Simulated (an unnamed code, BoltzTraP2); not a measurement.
# Carriers in KBeBr3 (invented, started as perovskite)

Aim: where do the bands of KBeBr3 (invented, started as perovskite) have their extrema, how heavy are electrons and holes, and what Seebeck coefficient follows?

Calculated with the unnamed code; DFT LDA, scalar-relativistic, plane waves, PAW.

## Step 1: The starting structure

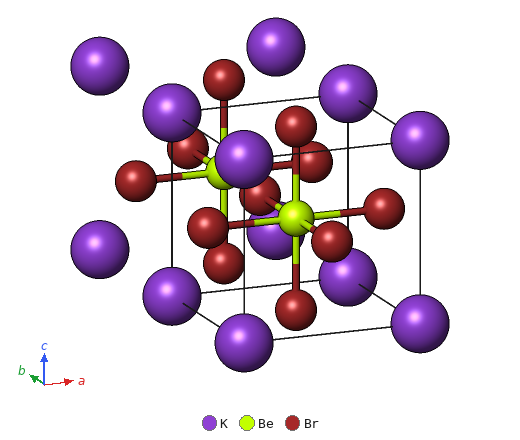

The cell as given, slightly off an axis (potassium purple, beryllium green, bromine red). 1×2×1 cells are drawn. Some periodic images of atoms are drawn too.

## Step 2: A first look on a coarse mesh

A coarse mesh with broad smearing shows cheaply whether there is a gap and how far the cell is from rest. The later settings follow from it.

input.yaml reads:

```yaml
crystal:
  lattice:
    - [4.82, 0.0, 0.0]
    - [0.0, 4.82, 0.0]
    - [0.0, 0.0, 4.82]
  atoms:
    - { symbol: K, position: [0.0, 0.0, 0.0] }
    - { symbol: Be, position: [0.5, 0.5, 0.5] }
    - { symbol: Br, position: [0.5, 0.5, 0.0] }
    - { symbol: Br, position: [0.5, 0.0, 0.5] }
    - { symbol: Br, position: [0.0, 0.5, 0.5] }
kpoints:
  mp_grid: { grid: [4, 4, 4] }
hamiltonian:
  xc: lda
scf:
  occupations: { method: gaussian, width: 0.1 }
output:
  forces: true
  stress: true
  eigenvalues: true
```

Launch:

```console
dft run input.yaml --threads 4 --pin off --max-ram 9216MiB --backend cpu --events-out ev --progress --plain --runs-dir out
```

Numbers of over 12 decimals in the logs are rounded to 6 here.

Output:

```text
Engine: dft, aarch64-unknown-linux-gnu
Pseudopotentials: kind: paw
Pseudopotential: K, paw, valence charge 9, recommended cutoff 420 eV (normal), K.paw
Pseudopotential: Be, paw, valence charge 2, recommended cutoff 420 eV (normal), Be.paw
Pseudopotential: Br, paw, valence charge 7, recommended cutoff 420 eV (normal), Br.paw
Functional definition: SPW92
  exchange = slater_x
  correlation = pw_c
Crystal: 5 atoms, lattice volume = 111.980 Å³
Basis set: ecut = 420 eV, 2109 PW (Γ)
Bands: 21, of which v1, the nominal top of the filled ones, is band 16 counted from 1 (15 counted from 0)
Symmetry: 48 space group operations
Space group: Pm-3m (ITA 221), of the structure as read, at distance tolerance 4.8e-5 Å
k-points: 10 of 64
Non-local potential: K, projectors of the file, l = 0: 3, l = 1: 2, l = 2: 2
Non-local potential: Be, projectors of the file, l = 0: 2, l = 1: 2, l = 2: 1
Non-local potential: Br, projectors of the file, l = 0: 2, l = 1: 2, l = 2: 2
PAW form: soft (Blöchl's): semilocal exchange-correlation on the pseudo side does not see the compensation charge
PAW frozen core: K, regenerated for the run's functional, and the local potential with it (the file was generated under x = pbe(κ = 0.804, μ = 0.219515), c = pbe(β = 0.066725))
PAW frozen core: Be, regenerated for the run's functional, and the local potential with it (the file was generated under x = pbe(κ = 0.804, μ = 0.219515), c = pbe(β = 0.066725))
PAW frozen core: Br, regenerated for the run's functional, and the local potential with it (the file was generated under x = pbe(κ = 0.804, μ = 0.219515), c = pbe(β = 0.066725))
PAW one-centre angular grid: K, 110 points (default); XC on 64 Gauss nodes
PAW one-centre angular grid: Be, 110 points (default); XC on 64 Gauss nodes
PAW one-centre angular grid: Br, 110 points (default); XC on 64 Gauss nodes
Initial density: superposition of atomic densities (neutral atoms: chi_scale 0, normalization atom), corrected by the library's trained network
Initial wavefunctions: pseudopotential atomic-orbital guess
Functional: x = slater, c = lda
SCF iter   1: F=—  HF=-9671.433709 eV  |F-HF|=—  |Δ(HF+E_count)|=         —  Δρ=4.72e-3  dr2=1.21e-2  ethr=1.77e-3  ⟨swp⟩=9.9  Hψ=1334  notcnv=0
preconditioner: auto → Resta (q_TF=auto, 2.214 Å⁻¹)  ε∞=3.4  [insulator: Δε(μ)=1.111 eV  Ē_g=12.514 eV  σ=0.100 eV  W_gap=1.00  n_scr=18 (ndim 8)  ℏωp=19.2 eV  f_vac=0.000  D(μ)=0.00/eV (n_scr^D=0)  ε∞_Penn≈3.4]
SCF iter   2: F=—  HF=-9671.431737 eV  |F-HF|=—  |Δ(HF+E_count)|=   1.97e-3  Δρ=2.48e-3  dr2=3.44e-3  ethr=3.77e-5  ⟨swp⟩=2.4  Hψ=427  notcnv=0
SCF iter   3: F=—  HF=-9671.431113 eV  |F-HF|=—  |Δ(HF+E_count)|=   6.24e-4  Δρ=3.03e-4  dr2=1.04e-4  ethr=1.08e-5  ⟨swp⟩=1.2  Hψ=231  notcnv=0
automatic band count: iteration 3 solves 20 bands in place of 21: the levels show a gap, and the empty bands left out lie too high to hold charge; the band table lists the bands solved (type scf.n_extra_bands for more)
SCF iter   4: F=—  HF=-9671.431108 eV  |F-HF|=—  |Δ(HF+E_count)|=   5.41e-6  Δρ=7.68e-5  dr2=8.07e-6  ethr=3.25e-7  ⟨swp⟩=2.5  Hψ=346  notcnv=0
SCF iter   5: F=—  HF=-9671.431102 eV  |F-HF|=—  |Δ(HF+E_count)|=   5.31e-6  Δρ=1.29e-5  dr2=1.69e-7  ethr=2.52e-8  ⟨swp⟩=2.2  Hψ=340  notcnv=0
SCF iter   6: F=-9671.431102 eV  HF=-9671.431102 eV  |F-HF|=8.07e-9  |Δ(HF+E_count)|=   5.49e-8  Δρ=4.00e-6  dr2=1.98e-8  ethr=3.13e-10  ⟨swp⟩=6.8  Hψ=945  notcnv=0
SCF 1 converged in 6 iterations: F = -9671.431102 eV  dr2 = 1.98e-8
  greatest PAW one-centre occupation: 0.985 electrons in one spin orbital (limit 2), on the K atom at site 0 (counted from 0), in its partial waves of l = 0
SCF converged after 6 iterations
Free energy (F): -9671.431102 eV
Harris-Foulkes:  -9671.431102 eV  (|F-HF|=8.07e-9)
Internal energy: -9671.431102 eV  (E = F + TS)
E sigma→0 (E₀):  -9671.431102 eV
Fermi energy:    5.341534 eV
--- Per-component energies (eV) ---
  E_band       = -107.325487
  E_kinetic    = 678.686441
  E_local      = -1039.037681  (includes V_loc(G=0)·N_el)
  E_nonlocal   = 235.612119
  E_hartree    = 293.802490
  E_xc         = -938.761557
  E_vxc        = -502.141257  (∫ρ·V_xc dr)
  E_paw        = -7279.490245  (= ΣΔE_a)
  E_vpaw       = -68.049218  (= ΣTr[D̂ρ^β])
  E_aug_tail   = -0.000004  (compensation charges beyond the density's cutoff)
  E_ewald      = -1623.149986
  E_core_change = 0.907321  (= ΣΔE_core)
  E_smearing   = -0.000000  (= −TS)
  E_closure    = 0.000000  (closes the sum)
  Σ components = -9671.431102   (vs F -9671.431102, Δ=0.00e0)
--- Forces (eV/Å), atoms counted from 1 ---
  atom   1  K     -0.00000000     0.00000000     0.00000000
  atom   2  Be     0.00000000    -0.00000000     0.00000000
  atom   3  Br    -0.00000000    -0.00000000    -0.00000000
  atom   4  Br    -0.00000000    -0.00000000    -0.00000000
  atom   5  Br     0.00000000     0.00000000    -0.00000000
  max |Σ_I F_I| component: 4.59e-30 eV/Å
--- Stress (GPa, compression-positive) ---
        1.072760      -0.000000       0.000000
        0.000000       1.072760       0.000000
        0.000000       0.000000       1.072760
  P = ⅓ Tr σ = 1.0728 GPa (10.728 kbar)
--- Band table (eV; the first three rows and the last of 10) ---
  k-point 0: bands = [... 12 lower, 3.4797, 4.0367, 4.0367, 4.0367, 5.8822, 9.1755, 10.0593, 10.0593]
  k-point 1: bands = [... 12 lower, 3.1806, 3.1966, 3.8361, 3.8361, 6.8906, 10.1792, 10.6717, 11.0535]
  k-point 2: bands = [... 12 lower, 2.8096, 2.9499, 3.7231, 3.7231, 9.0596, 9.3779, 11.1662, 12.0359]
  k-point 9: bands = [... 12 lower, 3.7299, 4.7900, 4.7900, 4.7900, 8.5790, 8.5790, 8.5790, 9.6604]
```

Wall time 0.55 s (4 threads of Arm Neoverse V2, shared host); peak memory 0.34 GiB.

The column dr2 measures how far the density is from self-consistency, as an energy; F and HF (Harris–Foulkes) agree once it is small.

A gap read on the k-mesh alone can miss the band edges.

This step gave:

| Quantity | Value |
| --- | --- |
| free energy | -9671.4311 eV |
| pressure | 1.073 GPa |
| energy per atom | -1934.2862 eV |
| volume per atom | 22.40 Å³ |
| VBM k | -0.5, -0.5, -0.5 |
| CBM k | 0, 0, 0 |
| gap on the ground-state mesh | 1.092 eV |
| direct gap on the ground-state mesh | 1.845 eV |

The cell starts compressed (1.1 GPa), and the mesh shows a gap of 1.09 eV.

## Step 3: Relaxing the structure

Band edges move by tens of meV for each per cent of volume, so cell and ions are relaxed before anything is read from the bands.

input.yaml, the sections that differ from step 2:

```yaml
kpoints:
  mp_grid: { grid: [6, 6, 6] }
scf:
  occupations: { method: gaussian, width: 0.02 }
output:
  forces: true
  stress: true
  eigenvalues: true
  write_density: true
  write_potential: true
  elf: true
  volumetric_format: npy
relax:
  adjacent_minimum: "off"
  f_tol: 0.005
  max_steps: 80
  cell: { stress_tol: 0.05 }
# crystal, hamiltonian: as in step 2
```

Output:

```text
[...]
Crystal: 5 atoms, lattice volume = 111.980 Å³
Basis set: ecut = 420 eV, 2109 PW (Γ)
Bands: 21, of which v1, the nominal top of the filled ones, is band 16 counted from 1 (15 counted from 0)
Symmetry: 48 space group operations
[...]
k-points: 20 of 216
[...]
SCF iter   1: F=—  HF=-9671.436032 eV  |F-HF|=—  |Δ(HF+E_count)|=         —  Δρ=4.72e-3  dr2=1.20e-2  ethr=1.77e-3  ⟨swp⟩=10.8  Hψ=2815  notcnv=0
[...]
SCF iter   6: F=-9671.433482 eV  HF=-9671.433482 eV  |F-HF|=8.25e-9  |Δ(HF+E_count)|=   5.62e-8  Δρ=3.72e-6  dr2=1.98e-8  ethr=3.13e-10  ⟨swp⟩=13.4  Hψ=3245  notcnv=0
SCF 1 converged in 6 iterations: F = -9671.433482 eV  dr2 = 1.98e-8
[...]
relax step   1: F+E_penalty+E_count = -9671.43348226 eV  Δ(F+E_penalty+E_count) = +0.000e0 eV  max|allowed force component| = 6.488e-30 eV/Å  Δτ_max = 0.0000 Å  P = +1.063 GPa  Ω = 111.980 Å³  (6 SCF iters, dr2 threshold 1.00e-7 eV, accepted)
Crystal: 5 atoms, lattice volume = 114.810 Å³
Basis set: ecut = 420 eV, 2205 PW (Γ)
[...]
iter 1 solved again at ethr=2.99e-6 eV; its pass at ethr=3.10e-3 eV (dr2=9.58e-4 eV) is discarded
[...]
SCF iter   4: F=-9671.441720 eV  HF=-9671.441720 eV  |F-HF|=2.71e-9  |Δ(HF+E_count)|=   2.86e-6  Δρ=1.14e-5  dr2=1.69e-7  ethr=1.56e-9  ⟨swp⟩=10.7  Hψ=3733  notcnv=0
SCF 2 converged in 4 iterations: F = -9671.441720 eV  dr2 = 1.69e-7
relax step   2: F+E_penalty+E_count = -9671.44171960 eV  Δ(F+E_penalty+E_count) = -8.237e-3 eV  max|allowed force component| = 1.223e-30 eV/Å  Δτ_max = 0.0000 Å  P = -0.054 GPa  Ω = 114.810 Å³  energy of the carried Pulay correction = -4.544e-4 eV  (4 SCF iters, dr2 threshold 5.00e-7 eV, accepted)
Crystal: 5 atoms, lattice volume = 114.669 Å³
[...]
SCF iter   4: F=-9671.441766 eV  HF=-9671.441766 eV  |F-HF|=8.91e-11  |Δ(HF+E_count)|=   6.23e-9  Δρ=5.94e-7  dr2=5.26e-10  ethr=2.29e-11  ⟨swp⟩=8.2  Hψ=2543  notcnv=0
SCF 3 converged in 4 iterations: F = -9671.441766 eV  dr2 = 5.26e-10
relax step   3: F+E_penalty+E_count = -9671.44176624 eV  Δ(F+E_penalty+E_count) = -4.664e-5 eV  max|allowed force component| = 1.966e-30 eV/Å  Δτ_max = 0.0000 Å  P = -0.002 GPa  Ω = 114.669 Å³  energy of the carried Pulay correction = -4.322e-4 eV  (4 SCF iters, dr2 threshold 7.31e-9 eV, accepted)
[...]
SCF iter   5: F=-9671.442196 eV  HF=-9671.442196 eV  |F-HF|=3.64e-12  |Δ(HF+E_count)|=  3.64e-11  Δρ=3.08e-8  dr2=1.47e-12  ethr=1.00e-12  ⟨swp⟩=7.3  Hψ=2149  notcnv=0
SCF 4 converged in 5 iterations: F = -9671.442196 eV  dr2 = 1.47e-12
relax step   4: F+E_penalty+E_count = -9671.44219568 eV  Δ(F+E_penalty+E_count) = -4.294e-4 eV  max|allowed force component| = 2.044e-30 eV/Å  Δτ_max = 0.0000 Å  P = -0.002 GPa  Ω = 114.669 Å³  stress off target by 2.14e-3 GPa  SCF on the basis re-selected at this cell (its energy is not comparable with the rows above)  (5 SCF iters)
basis re-selected at this cell: Δ(F+E_penalty+E_count) = -4.294e-4 eV, ΔP = -0.000 GPa vs the last step (what re-selecting the basis moved, of the pressure what is left beyond the Pulay correction that the steps carried, after the strain that the cell walked since its last selection, with what the two solves' SCF thresholds leave and, on support functions, any second-order correction that the steps lacked; it is no m [...]
SCF converged after 5 iterations
Free energy (F): -9671.442196 eV
[...]
Internal energy: -9671.442196 eV  (E = F + TS)
E sigma→0 (E₀):  -9671.442196 eV
Fermi energy:    5.037690 eV
[...]
--- Stress (GPa, compression-positive) ---
       -0.002136      -0.000000      -0.000000
       -0.000000      -0.002136       0.000000
       -0.000000       0.000000      -0.002136
  P = ⅓ Tr σ = -0.0021 GPa (-0.021 kbar)
--- Band table (eV; the first three rows and the last of 20) ---
  k-point 0: bands = [... 12 lower, 3.2437, 3.7704, 3.7704, 3.7704, 5.5724, 8.8246, 9.8389, 9.8389, ... 1 higher]
  k-point 1: bands = [... 12 lower, 3.1133, 3.2619, 3.6597, 3.6597, 6.0729, 9.3327, 10.1002, 10.2997, ... 1 higher]
  k-point 2: bands = [... 12 lower, 2.7841, 2.8567, 3.5225, 3.5225, 7.2357, 10.3030, 10.5625, 11.1559, ... 1 higher]
  k-point 19: bands = [... 12 lower, 3.4620, 4.5026, 4.5026, 4.5026, 8.2873, 8.2873, 8.2873, 9.4020, ... 1 higher]
--- Relaxed structure (3 steps of the walk, 3 accepted, 1 SCFs on fresh bases) ---
  F+E_penalty+E_count = -9671.44219568 eV   max|allowed force component| = 2.044e-30 eV/Å   (the final SCF, on the basis selected at the relaxed cell)
  cell:  # Å, volume = 114.6693 Å³
    - [4.858278, 0, 0.0]
    - [0, 4.858278, 0]
    - [0.0, 0, 4.858278]
  atoms:
    - { symbol: K, position: [0, 0, 0] }
    - { symbol: Be, position: [0.5, 0.5, 0.5] }
    - { symbol: Br, position: [0.5, 0.5, 0] }
    - { symbol: Br, position: [0.5, 0, 0.5] }
    - { symbol: Br, position: [0, 0.5, 0.5] }
```

Run time: 3.8 s. Hardware: 4 threads; peak memory 0.4 GiB.

The steps of the relaxation:

| step | energy less that of the first step (eV) | largest force component (eV/Å) | pressure (GPa) | volume (Å³) |
| --- | --- | --- | --- | --- |
| 1 | 0.0000 | 0.0000 | 1.06 | 111.98 |
| 2 | -0.0082 | 0.0000 | -0.05 | 114.81 |
| 3 | -0.0083 | 0.0000 | 0.00 | 114.67 |
| 4* | -0.0087 | 0.0000 | 0.00 | 114.67 |

Relaxation steps marked * repeat the geometry before them on a plane-wave basis chosen anew for their cell, so energy and pressure can jump there.

Forces are held to the 48 operations that the run works with; a distortion that breaks them can't arise in this run.

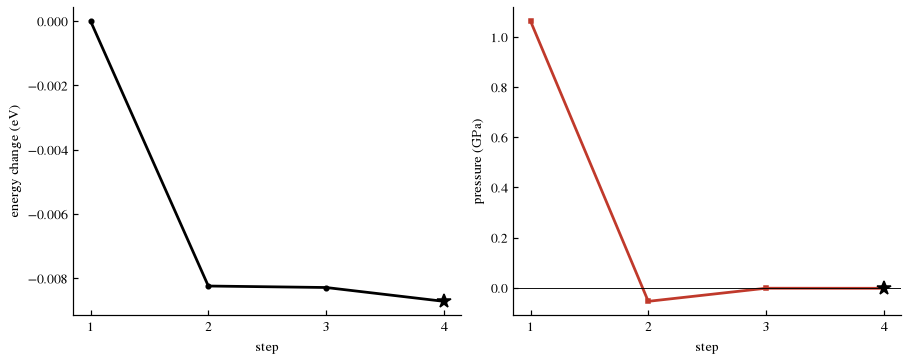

Energy and pressure along the relaxation. Stars mark steps on a basis chosen anew.

| conventional cell, symmetrised | before | after | change |
| --- | --- | --- | --- |
| a (Å) | 4.820 | 4.858 | +0.8 % |
| b (Å) | 4.820 | 4.858 | +0.8 % |
| c (Å) | 4.820 | 4.858 | +0.8 % |
| volume (Å³/atom) | 22.40 | 22.93 | +2.4 % |

Final coordinates:

```cif
data_structure
_symmetry_space_group_name_H-M 'P 1'
_symmetry_Int_Tables_number 1
_cell_length_a 4.8583
_cell_length_b 4.8583
_cell_length_c 4.8583
_cell_angle_alpha 90.000
_cell_angle_beta 90.000
_cell_angle_gamma 90.000
_cell_volume 114.67
loop_
_atom_site_label
_atom_site_type_symbol
_atom_site_fract_x
_atom_site_fract_y
_atom_site_fract_z
_atom_site_occupancy
K1 K 0.00000 0.00000 0.00000 1
Be2 Be 0.50000 0.50000 0.50000 1
Br3 Br 0.50000 0.50000 0.00000 1
Br4 Br 0.50000 0.00000 0.50000 1
Br5 Br 0.00000 0.50000 0.50000 1
```

This step gave:

* free energy: -9671.4422 eV
* pressure: -0.002136 GPa
* energy per atom: -1934.2884 eV
* volume per atom: 22.93 Å³
* gap on the ground-state mesh: 1.070 eV
* direct gap on the ground-state mesh: 1.802 eV

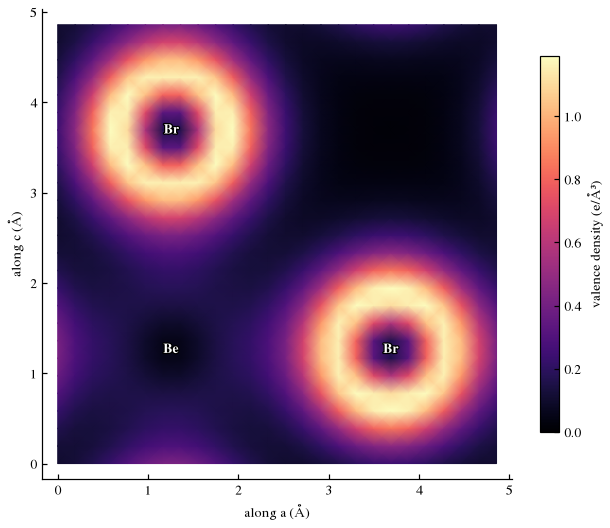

Valence density in the ac plane at fractional y = 0.500, with atoms of Be and Br within 0.2 Å of it. It is the smooth field of the valence electrons, not physical close to the nuclei. The map starts off the cell's origin, so that atoms lie inside it.

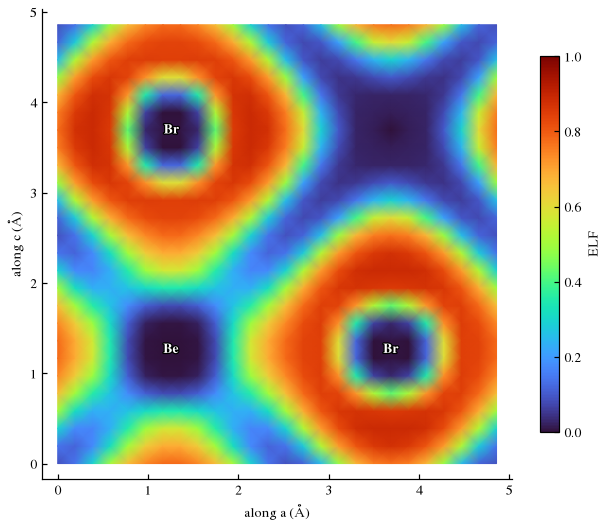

ELF in the ac plane at fractional y = 0.500, with atoms of Be and Br within 0.2 Å of it. It is the smooth field of the valence electrons, not physical close to the nuclei. The map starts off the cell's origin, so that atoms lie inside it.

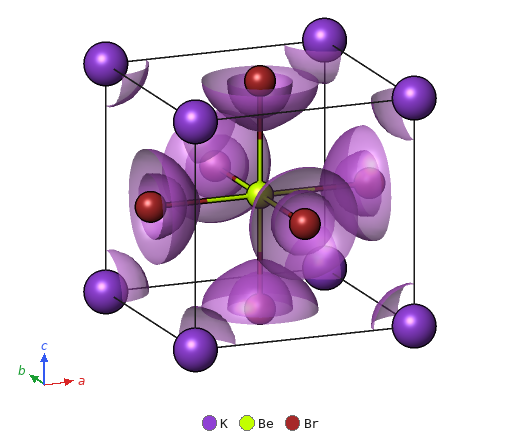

Surface of ELF = 0.82.

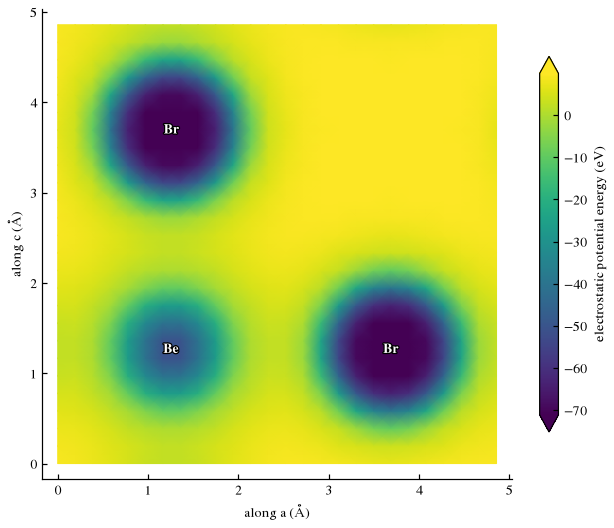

Electrostatic potential energy in the ac plane at fractional y = 0.500, with atoms of Be and Br within 0.2 Å of it. With pseudopotentials it is smooth inside the atoms' cores, unlike the true potential. The map starts off the cell's origin, so that atoms lie inside it.

## Step 4: Tight relaxation

The runs that follow take small differences, which need a base closer to rest than an ordinary relaxation gives.

input.yaml reads:

```yaml
crystal:
  lattice:
    - [4.8582781118, 0.0, 0.0]
    - [0.0, 4.8582781118, 0.0]
    - [0.0, 0.0, 4.8582781118]
  atoms:
    - { symbol: K, position: [0.0, 0.0, 0.0] }
    - { symbol: Be, position: [0.5, 0.5, 0.5] }
    - { symbol: Br, position: [0.5, 0.5, 0.0] }
    - { symbol: Br, position: [0.5, 0.0, 0.5] }
    - { symbol: Br, position: [0.0, 0.5, 0.5] }
kpoints:
  mp_grid: { grid: [6, 6, 6] }
hamiltonian:
  xc: lda
scf:
  occupations: { method: fixed }
output:
  forces: true
  stress: true
  eigenvalues: true
relax:
  adjacent_minimum: "off"
  f_tol: 0.001
  max_steps: 60
  cell: { stress_tol: 0.01 }
```

Output:

```text
[...]
Crystal: 5 atoms, lattice volume = 114.669 Å³
Basis set: ecut = 420 eV, 2205 PW (Γ)
Bands: 21, of which v1, the nominal top of the filled ones, is band 16 counted from 1 (15 counted from 0)
Symmetry: 48 space group operations
[...]
k-points: 20 of 216
[...]
--- Relaxed structure (1 steps of the walk, 1 accepted, 1 SCFs on fresh bases) ---
[...]
cell:  # Å, volume = 114.6693 Å³
    - [4.8582781118, 0.0, 0.0]
    - [0.0, 4.8582781118, 0.0]
    - [0.0, 0.0, 4.8582781118]
  atoms:
    - { symbol: K, position: [0.0, 0.0, 0.0] }
    - { symbol: Be, position: [0.5, 0.5, 0.5] }
    - { symbol: Br, position: [0.5, 0.5, 0.0] }
    - { symbol: Br, position: [0.5, 0.0, 0.5] }
    - { symbol: Br, position: [0.0, 0.5, 0.5] }
[key lines of the parts left out:]
SCF converged after 5 iterations
Free energy (F): -9671.442196 eV
Fermi energy:    4.502569 eV
P = ⅓ Tr σ = -0.0021 GPa (-0.021 kbar)
```

Run time: 2 s. Hardware: 4 threads; peak memory 0.39 GiB; 7.2 s of CPU time.

Little changed from the start: no atom moved by 0.005 Å and no cell edge by 0.1 %.

[end of part 1 of 3]

[Launcher and loader lines and one remark on files are left out of these logs.]

[Logs are printed without paths, hosts, clocks, repeated set-up lines and the standing remarks that a program may print on its own settings, such as how far it seeks lower states.]

[Hosts, paths, dates, database ids (printed as entryN), source tags and the programs' standing remarks are cut or masked in the printed files.]
